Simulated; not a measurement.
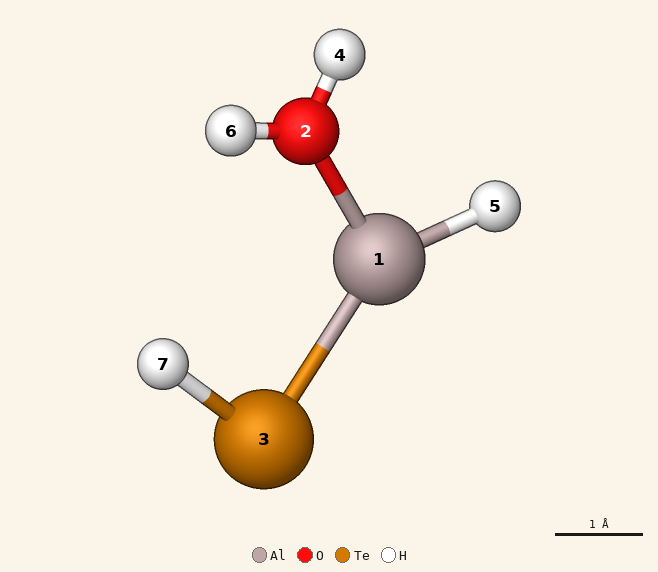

The view is orthographic, and the bar gives the scale. Charge +1, singlet. The geometry was computed by an optimisation with PBE0-D4/def2-TZVP. No frequency run is at hand to confirm it as a minimum.

Give an XYZ file in the frame of the picture: x to the right, y up, z towards the viewer, origin at the mean of the atomic positions.

```xyz
7
AlH4OTe
Al   0.79  -0.38  -0.50
O   -0.06   1.10   0.32
Te  -0.54  -2.46  -0.36
H    0.33   1.98   0.35
H    2.12   0.23  -1.02
H   -0.92   1.11   0.76
H   -1.71  -1.59   0.45
```

Timing: the PBE0-D4/def2-TZVP run behind this (7 atoms in its input) took 8 s of wall time on 2 threads of AMD EPYC 9R45. The host was shared with other jobs. The program was a development build.
